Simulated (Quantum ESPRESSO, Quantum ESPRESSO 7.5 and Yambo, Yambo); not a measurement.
# Quasiparticle gap of SnSeS (1T monolayer (Janus)) in Yambo

Aim: the G0W0 gap of SnSeS (1T monolayer (Janus)) on PBE, step by step.

Program: Quantum ESPRESSO 7.5 and Yambo 5.3.0. Level of theory: PBE and many-body steps on it, plane waves. Results are calculated unless marked as measured.

## (1) Starting point

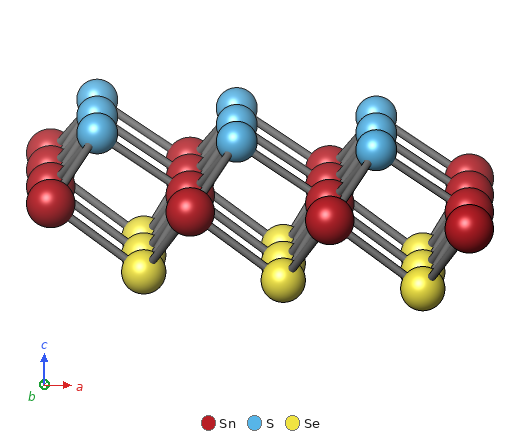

The starting structure, seen nearly edge on (tin red, sulfur blue, selenium yellow). 3×3×1 cells are drawn. Some periodic images of atoms are drawn too.

The cell holds 3 atoms: 1 Sn, 1 S and 1 Se. Its edges and angles: a = 3.789 Å, b = 3.789 Å, c = 15.000 Å, α = 90.0°, β = 90.0°, γ = 120.0°. Vacuum lies along c.

The structure was relaxed with PBE. The runs that relaxed it are not among those shown.

## (2) Ground state

This step: Quantum ESPRESSO 7.5; DFT, PBE, plane waves, norm-conserving pseudopotentials.

The ground-state density comes first.

pw.in

```
&control
  calculation = 'scf'
  prefix = 'x'
  outdir = 'o'
  pseudo_dir = 'pseudo'
/
&system
  ibrav = 0
  nat = 3
  ntyp = 3
  ecutwfc = 78.0
  nbnd = 23
  force_symmorphic = .true.
/
&electrons
  conv_thr = 1e-10
  electron_maxstep = 80
  mixing_beta = 0.5
/
ATOMIC_SPECIES
  Sn 118.71 Sn.upf
  S 32.06 S.upf
  Se 78.971 Se.upf
CELL_PARAMETERS angstrom
  3.7894679122 -0.0000000001 0.0000000000
  -1.8947339561 3.2817754788 0.0000000000
  0.0000000000 0.0000000000 15.0000000000
ATOMIC_POSITIONS crystal
  Sn 0.0000000000 0.0000000000 0.5034423739
  S 0.3333333333 0.6666666667 0.6008067971
  Se 0.6666666667 0.3333333333 0.3957508290
K_POINTS automatic
  9 9 1 0 0 0
```

Run with:

```
> OMP_NUM_THREADS=1 mpirun -n 4 pw.x -nk 4 -in pw.in > pw.out
```

The log of the run:

```text
Program PWSCF v.7.5 starts

     This program is part of the open-source Quantum ESPRESSO suite
     for quantum simulation of materials; please cite
         "P. Giannozzi et al., J. Phys.:Condens. Matter 21 395502 (2009);
         "P. Giannozzi et al., J. Phys.:Condens. Matter 29 465901 (2017);
         "P. Giannozzi et al., J. Chem. Phys. 152 154105 (2020);
     in publications or presentations arising from this work. More details at
     Message from routine setup:
     using ibrav=0 with symmetry is DISCOURAGED, use correct ibrav instead

     G-vector sticks info

     bravais-lattice index     =            0
     lattice parameter (alat)  =       7.1611  a.u.
     unit-cell volume          =    1258.8528 (a.u.)^3
     number of atoms/cell      =            3
     number of atomic types    =            3
     number of electrons       =        36.00
     number of Kohn-Sham states=           23
     kinetic-energy cutoff     =      78.0000  Ry
     charge density cutoff     =     312.0000  Ry
     scf convergence threshold =      1.0E-10
     mixing beta               =       0.5000
     number of iterations used =            8  plain     mixing
     Exchange-correlation= PBE
                           (   1   4   3   4   0   0   0)

     celldm(1)=   7.161057  celldm(2)=   0.000000  celldm(3)=   0.000000
     celldm(4)=   0.000000  celldm(5)=   0.000000  celldm(6)=   0.000000

     crystal axes: (cart. coord. in units of alat)
               a(1) = (   1.000000  -0.000000   0.000000 )
               a(2) = (  -0.500000   0.866025   0.000000 )
               a(3) = (   0.000000   0.000000   3.958339 )

     reciprocal axes: (cart. coord. in units 2 pi/alat)
               b(1) = (  1.000000  0.577350 -0.000000 )
               b(2) = (  0.000000  1.154701 -0.000000 )
               b(3) = ( -0.000000 -0.000000  0.252631 )
     Pseudo is Norm-conserving + core correction, Zval = 14.0
     Generated using ONCVPSP code by D. R. Hamann
     Using radial grid of 1628 points,  6 beta functions with:
     Pseudo is Norm-conserving + core correction, Zval =  6.0
     Generated using ONCVPSP code by D. R. Hamann
     Using radial grid of 1146 points,  6 beta functions with:
     Pseudo is Norm-conserving + core correction, Zval = 16.0
     Generated using ONCVPSP code by D. R. Hamann
     Using radial grid of 1214 points,  6 beta functions with:
     Sn               14.00   118.71000     Sn( 1.00)
     S                 6.00    32.06000     S ( 1.00)
     Se               16.00    78.97100     Se( 1.00)

      6 Sym. Ops. (no inversion) found

   Cartesian axes

     site n.     atom                  positions (alat units)
         1        Sn     tau(   1) = (   0.0000000   0.0000000   1.9927958  )
         2        S      tau(   2) = (  -0.0000000   0.5773503   2.3781972  )
         3        Se     tau(   3) = (   0.5000000   0.2886751   1.5665161  )

     number of k points=    12
                       cart. coord. in units 2pi/alat
        k(    1) = (   0.0000000   0.0000000   0.0000000), wk =   0.0246914
        k(    2) = (   0.0000000   0.1283001   0.0000000), wk =   0.1481481
        k(    3) = (   0.0000000   0.2566001   0.0000000), wk =   0.1481481
        k(    4) = (   0.0000000   0.3849002   0.0000000), wk =   0.1481481
        k(    5) = (   0.0000000   0.5132002   0.0000000), wk =   0.1481481
        k(    6) = (   0.1111111   0.1924501   0.0000000), wk =   0.1481481
        k(    7) = (   0.1111111   0.3207501   0.0000000), wk =   0.2962963
        k(    8) = (   0.1111111   0.4490502   0.0000000), wk =   0.2962963
        k(    9) = (   0.1111111   0.5773503   0.0000000), wk =   0.1481481
        k(   10) = (   0.2222222   0.3849002   0.0000000), wk =   0.1481481
        k(   11) = (   0.2222222   0.5132002   0.0000000), wk =   0.2962963
        k(   12) = (   0.3333333   0.5773503   0.0000000), wk =   0.0493827

     Dense  grid:   116949 G-vectors     FFT dimensions: (  45,  45, 160)

     Initial potential from superposition of free atoms

     starting charge      35.9984, renormalised to      36.0000
     Starting wfcs are   22 randomized atomic wfcs +    1 random wfcs

     per-process dynamical memory:    88.0 Mb

     Self-consistent Calculation

     iteration #  1     ecut=    78.00 Ry     beta= 0.50

     Threshold (ethr) on eigenvalues was too large:
     Diagonalizing with lowered threshold

     total energy              =    -422.20600425 Ry
     estimated scf accuracy    <       0.11145332 Ry

     iteration #  2     ecut=    78.00 Ry     beta= 0.50

     total energy              =    -422.22195607 Ry
     estimated scf accuracy    <       0.04693495 Ry

     iteration #  3     ecut=    78.00 Ry     beta= 0.50

     total energy              =    -422.22887416 Ry
     estimated scf accuracy    <       0.03267191 Ry

     iteration #  4     ecut=    78.00 Ry     beta= 0.50

     total energy              =    -422.23415306 Ry
     estimated scf accuracy    <       0.00552271 Ry

     iteration #  5     ecut=    78.00 Ry     beta= 0.50

     total energy              =    -422.23487464 Ry
     estimated scf accuracy    <       0.00022098 Ry

     iteration #  6     ecut=    78.00 Ry     beta= 0.50

     total energy              =    -422.23489153 Ry
     estimated scf accuracy    <       0.00001204 Ry

     iteration #  7     ecut=    78.00 Ry     beta= 0.50

     total energy              =    -422.23489404 Ry
     estimated scf accuracy    <       0.00000090 Ry

     iteration #  8     ecut=    78.00 Ry     beta= 0.50

     total energy              =    -422.23489419 Ry
     estimated scf accuracy    <       0.00000025 Ry

     iteration #  9     ecut=    78.00 Ry     beta= 0.50

     total energy              =    -422.23489424 Ry
     estimated scf accuracy    <          6.0E-09 Ry

     iteration # 10     ecut=    78.00 Ry     beta= 0.50

     total energy              =    -422.23489424 Ry
     estimated scf accuracy    <          5.6E-09 Ry

     iteration # 11     ecut=    78.00 Ry     beta= 0.50

     total energy              =    -422.23489424 Ry
     estimated scf accuracy    <          4.1E-10 Ry

     iteration # 12     ecut=    78.00 Ry     beta= 0.50

     End of self-consistent calculation

          k = 0.0000 0.0000 0.0000 ( 14497 PWs)   bands (ev):

   -47.4393 -47.4393 -47.4036 -47.4036 -47.3914 -21.9613 -21.9613 -21.9311
   -21.9150 -21.9150 -14.2711 -12.8069  -6.1854  -1.8817  -1.7170  -1.7170
    -0.8328  -0.8328   0.8031   2.4430   3.9568   3.9568   4.9147

          k = 0.0000 0.1283 0.0000 ( 14609 PWs)   bands (ev):

   -47.4393 -47.4393 -47.4037 -47.4036 -47.3915 -21.9660 -21.9560 -21.9275
   -21.9186 -21.9150 -14.1506 -12.7245  -6.2294  -2.4893  -1.9701  -1.8304
    -1.5074  -0.8486   1.2891   3.0404   3.8337   4.2279   5.1948

          k = 0.0000 0.2566 0.0000 ( 14599 PWs)   bands (ev):

   -47.4393 -47.4391 -47.4037 -47.4037 -47.3914 -21.9801 -21.9446 -21.9282
   -21.9156 -21.9131 -13.8046 -12.5138  -6.4866  -3.7061  -2.5028  -2.4703
    -1.6802  -0.9582   1.2636   3.3426   4.6874   4.7582   5.5031

          k = 0.0000 0.3849 0.0000 ( 14642 PWs)   bands (ev):

     [... further k-points ...]

     highest occupied, lowest unoccupied level (ev):    -0.8328    0.1819

!    total energy              =    -422.23489424 Ry
     estimated scf accuracy    <          1.6E-11 Ry

     The total energy is the sum of the following terms:
     one-electron contribution =   -1074.18954492 Ry
     hartree contribution      =     540.83521426 Ry
     xc contribution           =     -98.87587747 Ry
     ewald contribution        =     209.99531389 Ry

     convergence has been achieved in  12 iterations

     XML data file, charge density, pseudopotentials, collected wavefunctions

=------------------------------------------------------------------------------=
   JOB DONE.
=------------------------------------------------------------------------------=
```

Run time: 27 s. Hardware: 4 MPI ranks of Arm Neoverse V1, shared host; peak memory 0.61 GiB.

This step gave:

```yaml
total_energy: -5744.7984 eV
gap: 1.015 eV
k_of_the_valence_top: 0, 0, 0
k_of_the_conduction_bottom: 0, 0.4444, 0
least_direct_gap: 1.399 eV
```

The gap is indirect, with the least direct gap 0.38 eV higher.

## (3) Bands along the symmetry lines

The cheap functional maps the bands first; the places of the edges decide which points the dearer methods must see.

pw.in

```
&control
  calculation = 'bands'
  prefix = 'x'
  outdir = 'o'
  pseudo_dir = 'pseudo'
/
&system
  ibrav = 0
  nat = 3
  ntyp = 3
  ecutwfc = 78.0
  nbnd = 24
  force_symmorphic = .true.
/
&electrons
  conv_thr = 1e-9
  electron_maxstep = 80
  diago_full_acc = .true.
  diago_thr_init = 5e-6
/
ATOMIC_SPECIES
  Sn 118.71 Sn.upf
  S 32.06 S.upf
  Se 78.971 Se.upf
CELL_PARAMETERS angstrom
  3.7894679122 -0.0000000001 0.0000000000
  -1.8947339561 3.2817754788 0.0000000000
  0.0000000000 0.0000000000 15.0000000000
ATOMIC_POSITIONS crystal
  Sn 0.0000000000 0.0000000000 0.5034423739
  S 0.3333333333 0.6666666667 0.6008067971
  Se 0.6666666667 0.3333333333 0.3957508290
K_POINTS crystal
  25
  0.00000000 0.00000000 0.00000000 1
  0.06250000 0.00000000 0.00000000 1
  0.12500000 0.00000000 0.00000000 1
  0.18750000 0.00000000 0.00000000 1
  0.25000000 0.00000000 0.00000000 1
  0.31250000 0.00000000 0.00000000 1
  0.37500000 0.00000000 0.00000000 1
  0.43750000 0.00000000 0.00000000 1
  0.50000000 0.00000000 0.00000000 1
  0.47916667 0.04166667 0.00000000 1
  0.45833333 0.08333333 0.00000000 1
  0.43750000 0.12500000 0.00000000 1
  0.41666666 0.16666666 0.00000000 1
  0.39583333 0.20833333 0.00000000 1
  0.37500000 0.25000000 0.00000000 1
  0.35416666 0.29166666 0.00000000 1
  0.33333333 0.33333333 0.00000000 1
  0.29166666 0.29166666 0.00000000 1
  0.25000000 0.25000000 0.00000000 1
  0.20833333 0.20833333 0.00000000 1
  0.16666666 0.16666666 0.00000000 1
  0.12500000 0.12500000 0.00000000 1
  0.08333333 0.08333333 0.00000000 1
  0.04166667 0.04166667 0.00000000 1
  0.00000000 0.00000000 0.00000000 1
```

The log of the run:

```text
[banner, memory and clock lines left out]
Program PWSCF v.7.5 starts

     Atomic positions and unit cell read from directory:
     o/x.save/

     Message from routine setup:
     using ibrav=0 with symmetry is DISCOURAGED, use correct ibrav instead

     G-vector sticks info

     bravais-lattice index     =            0
     lattice parameter (alat)  =       7.1611  a.u.
     unit-cell volume          =    1258.8528 (a.u.)^3
     number of atoms/cell      =            3
     number of atomic types    =            3
     number of electrons       =        36.00
     number of Kohn-Sham states=           24
     kinetic-energy cutoff     =      78.0000  Ry
     charge density cutoff     =     312.0000  Ry
     Exchange-correlation= PBE
                           (   1   4   3   4   0   0   0)

     celldm(1)=   7.161057  celldm(2)=   0.000000  celldm(3)=   0.000000
     celldm(4)=   0.000000  celldm(5)=   0.000000  celldm(6)=   0.000000

     crystal axes: (cart. coord. in units of alat)
               a(1) = (   1.000000  -0.000000   0.000000 )
               a(2) = (  -0.500000   0.866025   0.000000 )
               a(3) = (   0.000000   0.000000   3.958339 )

     reciprocal axes: (cart. coord. in units 2 pi/alat)
               b(1) = (  1.000000  0.577350 -0.000000 )
               b(2) = (  0.000000  1.154701 -0.000000 )
               b(3) = ( -0.000000 -0.000000  0.252631 )
     Pseudo is Norm-conserving + core correction, Zval = 14.0
     Generated using ONCVPSP code by D. R. Hamann
     Using radial grid of 1628 points,  6 beta functions with:
     Pseudo is Norm-conserving + core correction, Zval =  6.0
     Generated using ONCVPSP code by D. R. Hamann
     Using radial grid of 1146 points,  6 beta functions with:
     Pseudo is Norm-conserving + core correction, Zval = 16.0
     Generated using ONCVPSP code by D. R. Hamann
     Using radial grid of 1214 points,  6 beta functions with:
     Sn               14.00   118.71000     Sn( 1.00)
     S                 6.00    32.06000     S ( 1.00)
     Se               16.00    78.97100     Se( 1.00)

      6 Sym. Ops. (no inversion) found

   Cartesian axes

     site n.     atom                  positions (alat units)
         1        Sn     tau(   1) = (   0.0000000   0.0000000   1.9927958  )
         2        S      tau(   2) = (  -0.0000000   0.5773503   2.3781972  )
         3        Se     tau(   3) = (   0.5000000   0.2886751   1.5665161  )

     number of k points=    25
                       cart. coord. in units 2pi/alat
        k(    1) = (   0.0000000   0.0000000   0.0000000), wk =   0.0800000
        k(    2) = (   0.0625000   0.0360844   0.0000000), wk =   0.0800000
        k(    3) = (   0.1250000   0.0721688   0.0000000), wk =   0.0800000
[...]
[... 13 further rows ...]
        k(   24) = (   0.0416667   0.0721688   0.0000000), wk =   0.0800000
        k(   25) = (   0.0000000   0.0000000   0.0000000), wk =   0.0800000

     Dense  grid:   116949 G-vectors     FFT dimensions: (  45,  45, 160)

     The potential is recalculated from file :
     o/x.save/charge-density

     Starting wfcs are   22 randomized atomic wfcs +    2 random wfcs

     Band Structure Calculation

     End of band structure calculation

          k = 0.0000 0.0000 0.0000 ( 14497 PWs)   bands (ev):

   -47.4393 -47.4393 -47.4036 -47.4036 -47.3915 -21.9614 -21.9614 -21.9312
   -21.9150 -21.9150 -14.2711 -12.8069  -6.1854  -1.8817  -1.7170  -1.7170
    -0.8328  -0.8328   0.8030   2.4429   3.9568   3.9568   4.9147   5.3117

          k = 0.0625 0.0361 0.0000 ( 14597 PWs)   bands (ev):

[...]
k = 0.1250 0.0722 0.0000 ( 14619 PWs)   bands (ev):

[...]
k = 0.0417 0.0722 0.0000 ( 14596 PWs)   bands (ev):

[...]
k = 0.0000 0.0000 0.0000 ( 14497 PWs)   bands (ev):

[...]
-21.9150 -21.9150 -14.2711 -12.8069  -6.1854  -1.8817  -1.7170  -1.7170
    -0.8328  -0.8328   0.8030   2.4429   3.9568   3.9568   4.9147   5.3117

     XML data file, pseudopotentials, collected wavefunctions
```

The job ended after 16 s (4 MPI ranks; peak memory 0.47 GiB; 65 s of CPU time).

This step gave:

```yaml
gap: 0.9559 eV
k_of_the_valence_top: 0, 0, 0
k_of_the_conduction_bottom: 0.5, 0, 0
least_direct_gap: 1.354 eV
```

The gap is 0.956 eV, −0.059 eV from the run before at this level.

The electronic bands at the labelled points (eV, zero at the top of the highest filled band):

```
point  band 15  band 16  band 17  band 18  band 19  band 20  band 21  band 22
    Γ    -0.88    -0.88     0.00     0.00     1.64     3.28     4.79     4.79
    M    -2.37    -2.22    -0.71    -0.40     0.96     4.26     5.71     5.92
    K    -3.52    -3.23    -0.91    -0.77     2.00     5.47     5.58     6.70
    Γ    -0.88    -0.88     0.00     0.00     1.64     3.28     4.79     4.79
```

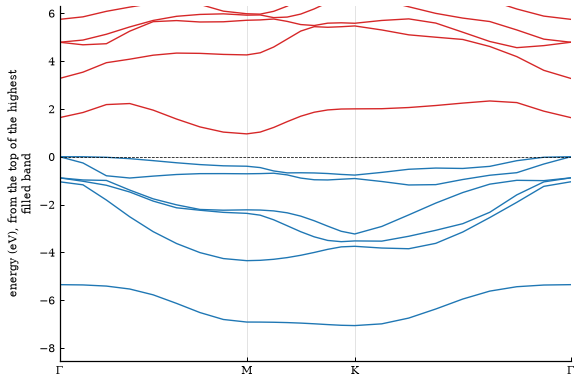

Electronic bands along the path; lines of filled and empty bands in two colours.

[end of part 1 of 3]

[Paths, hosts, dates, memory and timing lines, banners, echoed tables and standing remarks are left out of the program output.]

[Logs are printed without paths, hosts, clocks, repeated set-up lines and the standing remarks that a program may print on its own settings, such as how far it seeks lower states.]

[Runs of the session that timed out or met a known fault of the program may be left out.]

[Hosts, paths, dates, database ids (printed as entryN), source tags and the programs' standing remarks are cut or masked in the printed files.]
